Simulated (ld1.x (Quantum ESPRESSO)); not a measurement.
## Pseudopotential generation for Tm

Thulium (Tm, Z = 69), core [Xe] 4f12, reference valence 5d1 6s1.5 6p0.5, valence charge 3. Level asked for: PAW potential, PBEsol, scalar-relativistic, made with ld1.x (Quantum ESPRESSO) 7.5.

Input:
```
 &input
   title='Tm', zed=69., rel=1, dft='PBESOL', iswitch=3,
   config='[Xe] 4f12 5d1 6s1.5 6p0.5',
   nld=3, rlderiv=3.70, eminld=-2.0, emaxld=5.0, deld=0.02
 /
 &inputp
   pseudotype=3, lpaw=.true., tm=.true., lloc=-2, rcloc=2.35,
   nlcc=.true., new_core_ps=.true.,
   which_augfun='BG', rmatch_augfun=2.40,
   file_pseudopw='Tm.UPF', file_wfcaegen='ae.wfc', file_wfcncgen='nc.wfc', file_beta='beta', file_chi='chi', file_wfcusgen='us.wfc'
 /
6
6S  1  0   1.50   0.00  2.20  2.65  0.0
6S  1  0   0.00   0.35  2.20  2.65  0.0
6P  2  1   0.50   0.00  2.60  3.40  0.0
6P  2  1   0.00   0.55  2.60  3.40  0.0
5D  3  2   1.00   0.00  2.25  2.70  0.0
5D  3  2   0.00   4.80  2.25  2.70  0.0
 &test
   configts(1)='5d1 6s1.5 6p0.5'
 /
```

Run as:
```bash
ld1.x < Tm.in > Tm.out
```

The program's output:
```
     Program LD1 v.7.5
     --------------------------- All-electron run ----------------------------

     Tm
     scalar relativistic calculation

     atomic number is 69.00
     dft =PBESOL   lsd =0 sic =0 latt =0  beta=0.20 tr2=1.0E-14
     Exchange-correlation= PBESOL
                           (   1   4  10   8   0   0   0)
     mesh =1269 r(mesh) = 101.07810 a.u. xmin = -7.00 dx = 0.01250
     1 Ry =  13.60569312 eV, c = 137.03599908

     n l     nl                  e(Ry)          e(Ha)          e(eV)
     1 0     1S 1( 2.00)     -4356.7156     -2178.3578    -59276.1350
     2 0     2S 1( 2.00)      -735.5575      -367.7788    -10007.7703
     2 1     2P 1( 6.00)      -649.5490      -324.7745     -8837.5639
     3 0     3S 1( 2.00)      -165.8029       -82.9015     -2255.8635
     3 1     3P 1( 6.00)      -139.7648       -69.8824     -1901.5970
     4 0     4S 1( 2.00)       -33.1339       -16.5670      -450.8098
     4 1     4P 1( 6.00)       -24.5686       -12.2843      -334.2730
     3 2     3D 1(10.00)      -107.6148       -53.8074     -1464.1737
     5 0     5S 1( 2.00)        -4.2940        -2.1470       -58.4227
     5 1     5P 1( 6.00)        -2.2882        -1.1441       -31.1323
     4 2     4D 1(10.00)       -13.1981        -6.5990      -179.5690
     4 3     4F 1(12.00)        -0.7587        -0.3794       -10.3231
     5 2     5D 1( 1.00)        -0.1875        -0.0937        -2.5508
     6 0     6S 1( 1.50)        -0.3629        -0.1814        -4.9371
     6 1     6P 1( 0.50)        -0.1216        -0.0608        -1.6542

     final scf error:  4.1E-15 reached in  29 iterations

     Etot =  -27125.903807 Ry,  -13562.951903 Ha, -369066.722879 eV

     Ekin =   29486.209030 Ry,   14743.104515 Ha,  401180.311426 eV
     Encl =  -66648.699227 Ry,  -33324.349614 Ha, -906801.748730 eV
     Eh   =   10597.453567 Ry,    5298.726783 Ha,  144185.701114 eV
     Exc  =    -560.867177 Ry,    -280.433588 Ha,   -7630.986689 eV

     normalization and overlap integrals

     s(1S/1S) =  1.000000  <r> =   0.0200  <r2> =    0.0005  r(max) =   0.0126
     s(2S/2S) =  1.000000  <r> =   0.0849  <r2> =    0.0085  r(max) =   0.0718
     s(2P/2P) =  1.000000  <r> =   0.0754  <r2> =    0.0069  r(max) =   0.0588
     s(3S/3S) =  1.000000  <r> =   0.2211  <r2> =    0.0558  r(max) =   0.2026
     s(3P/3P) =  1.000000  <r> =   0.2204  <r2> =    0.0563  r(max) =   0.2001
     s(4S/4S) =  1.000000  <r> =   0.4975  <r2> =    0.2795  r(max) =   0.4623
     s(4P/4P) =  1.000000  <r> =   0.5279  <r2> =    0.3171  r(max) =   0.4860
     s(3D/3D) =  1.000000  <r> =   0.1999  <r2> =    0.0469  r(max) =   0.1638
     s(5S/5S) =  1.000000  <r> =   1.2131  <r2> =    1.6573  r(max) =   1.0815
     s(5P/5P) =  1.000000  <r> =   1.4367  <r2> =    2.3512  r(max) =   1.2410
     s(4D/4D) =  1.000000  <r> =   0.5701  <r2> =    0.3773  r(max) =   0.4983
     s(4F/4F) =  1.000000  <r> =   0.7577  <r2> =    0.7626  r(max) =   0.4921
     s(5D/5D) =  1.000000  <r> =   2.7834  <r2> =    9.7462  r(max) =   1.8513
     s(6S/6S) =  1.000000  <r> =   3.6884  <r2> =   15.4849  r(max) =   3.1296
     s(6P/6P) =  1.000000  <r> =   5.2696  <r2> =   32.1319  r(max) =   4.2776

     ------------------------ End of All-electron run ------------------------

     --------------------- Generating PAW atomic setup --------------------

      Generating local potential from pseudized AE potential:
      Matching radius rcloc =   2.3500
      Enforcing V''(0)=0 (lloc=-2)

      Local pseudo, rcloc= 2.377 Estimated cut-off energy=     5.79 Ry

      Computing core charge for nlcc:

       r > 2.29 : true rho core
      Core charge pseudized with two Bessel functions
      Integrated core pseudo-charge :   9.58
      Wfc-us  6S rcutus= 2.627  Estimated cut-off energy=    17.42 Ry
      Wfc-us  6S rcutus= 2.627  Estimated cut-off energy=     6.83 Ry
      Wfc-us  6P rcutus= 3.373  Estimated cut-off energy=     6.22 Ry
      Wfc-us  6P rcutus= 3.373  Estimated cut-off energy=     7.13 Ry
      Wfc-us  5D rcutus= 2.694  Estimated cut-off energy=    15.69 Ry
      Wfc-us  5D rcutus= 2.694  Estimated cut-off energy=    17.71 Ry

     Required augmentation: BG   radius:    2.400000
     Message from routine us2paw:
     WARNING: using Bloechl style augmentation functions is not a good idea, as analytical overlap are not implemented in pwscf: use BESSEL or GAUSS instead.
     Message from routine us2paw:
     WARNING: using Bloechl style augmentation functions is not a good idea, as analytical overlap are not implemented in pwscf: use BESSEL or GAUSS instead.
     Message from routine us2paw:
     WARNING: using Bloechl style augmentation functions is not a good idea, as analytical overlap are not implemented in pwscf: use BESSEL or GAUSS instead.
     Message from routine us2paw:
     WARNING: using Bloechl style augmentation functions is not a good idea, as analytical overlap are not implemented in pwscf: use BESSEL or GAUSS instead.
     Message from routine us2paw:
     WARNING: using Bloechl style augmentation functions is not a good idea, as analytical overlap are not implemented in pwscf: use BESSEL or GAUSS instead.
     Message from routine us2paw:
     WARNING: using Bloechl style augmentation functions is not a good idea, as analytical overlap are not implemented in pwscf: use BESSEL or GAUSS instead.
     Message from routine us2paw:
     WARNING: using Bloechl style augmentation functions is not a good idea, as analytical overlap are not implemented in pwscf: use BESSEL or GAUSS instead.
     Message from routine us2paw:
     WARNING: using Bloechl style augmentation functions is not a good idea, as analytical overlap are not implemented in pwscf: use BESSEL or GAUSS instead.
     Message from routine us2paw:
     WARNING: using Bloechl style augmentation functions is not a good idea, as analytical overlap are not implemented in pwscf: use BESSEL or GAUSS instead.
     Message from routine us2paw:
     WARNING: using Bloechl style augmentation functions is not a good idea, as analytical overlap are not implemented in pwscf: use BESSEL or GAUSS instead.
     Message from routine us2paw:
     WARNING: using Bloechl style augmentation functions is not a good idea, as analytical overlap are not implemented in pwscf: use BESSEL or GAUSS instead.
     Message from routine us2paw:
     WARNING: using Bloechl style augmentation functions is not a good idea, as analytical overlap are not implemented in pwscf: use BESSEL or GAUSS instead.
     Message from routine us2paw:
     WARNING: using Bloechl style augmentation functions is not a good idea, as analytical overlap are not implemented in pwscf: use BESSEL or GAUSS instead.
     Message from routine us2paw:
     WARNING: using Bloechl style augmentation functions is not a good idea, as analytical overlap are not implemented in pwscf: use BESSEL or GAUSS instead.
     Message from routine us2paw:
     WARNING: using Bloechl style augmentation functions is not a good idea, as analytical overlap are not implemented in pwscf: use BESSEL or GAUSS instead.
     Message from routine us2paw:
     WARNING: using Bloechl style augmentation functions is not a good idea, as analytical overlap are not implemented in pwscf: use BESSEL or GAUSS instead.
     Message from routine us2paw:
     WARNING: using Bloechl style augmentation functions is not a good idea, as analytical overlap are not implemented in pwscf: use BESSEL or GAUSS instead.
     Message from routine us2paw:
     WARNING: using Bloechl style augmentation functions is not a good idea, as analytical overlap are not implemented in pwscf: use BESSEL or GAUSS instead.
     Message from routine us2paw:
     WARNING: using Bloechl style augmentation functions is not a good idea, as analytical overlap are not implemented in pwscf: use BESSEL or GAUSS instead.
     Message from routine us2paw:
     WARNING: using Bloechl style augmentation functions is not a good idea, as analytical overlap are not implemented in pwscf: use BESSEL or GAUSS instead.
     Message from routine us2paw:
     WARNING: using Bloechl style augmentation functions is not a good idea, as analytical overlap are not implemented in pwscf: use BESSEL or GAUSS instead.
     Message from routine us2paw:
     WARNING: using Bloechl style augmentation functions is not a good idea, as analytical overlap are not implemented in pwscf: use BESSEL or GAUSS instead.
     Message from routine us2paw:
     WARNING: using Bloechl style augmentation functions is not a good idea, as analytical overlap are not implemented in pwscf: use BESSEL or GAUSS instead.
     Message from routine us2paw:
     WARNING: using Bloechl style augmentation functions is not a good idea, as analytical overlap are not implemented in pwscf: use BESSEL or GAUSS instead.
     Message from routine us2paw:
     WARNING: using Bloechl style augmentation functions is not a good idea, as analytical overlap are not implemented in pwscf: use BESSEL or GAUSS instead.
     Message from routine us2paw:
     WARNING: using Bloechl style augmentation functions is not a good idea, as analytical overlap are not implemented in pwscf: use BESSEL or GAUSS instead.
     Message from routine us2paw:
     WARNING: using Bloechl style augmentation functions is not a good idea, as analytical overlap are not implemented in pwscf: use BESSEL or GAUSS instead.
     Gaussians generated with zeta:     5.493164

 %%%%%%%%%%%%%%%%%%%%%%%%%%%%%%%%%%%%%%%%%%%%%%%%%%%%%%%%%%%%%%%%%%%%%%%%%%%%%%
     Error in routine new_paw_hamiltonian (1):
     negative rho
 %%%%%%%%%%%%%%%%%%%%%%%%%%%%%%%%%%%%%%%%%%%%%%%%%%%%%%%%%%%%%%%%%%%%%%%%%%%%%%

     stopping ...
```

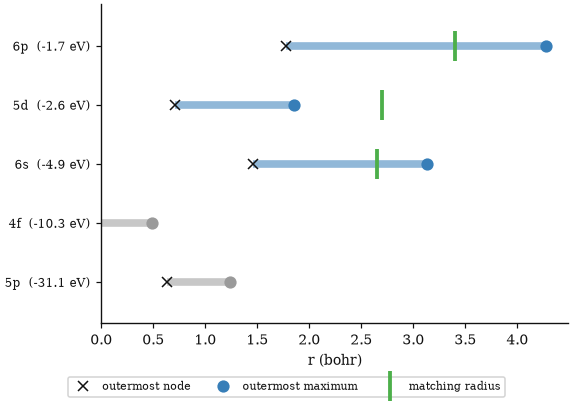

*Outer shells of the all-electron reference atom: each bar runs from the outermost node (or the nucleus) to the outermost maximum of u(r); the tick is the radius chosen for the pseudo-wave. Shells without a tick have no pseudo-wave of their own. Levels, nodes and maxima are from ld1.x, scalar-relativistic.*

- Radii against the shells: 6s: 2.65 bohr, between node and maximum; 5d: 2.70 bohr, outside the maximum; 6p: 3.40 bohr, between node and maximum.

Outcome:

```
quantity                      value
 outcome        ended with an error
hardware  1 CPU thread, shared host
```

Diagnosis:

The generator stopped with the message “new_paw_hamiltonian: negative rho”. In words: the spherical valence density built from the smooth waves and the augmentation charge turned negative at some radius. The open f shell is frozen into the core, so the potential fits one valence alone and carries no f magnetism.

The run behind this lasted 0.44 s of wall time on one thread (processor not recorded).
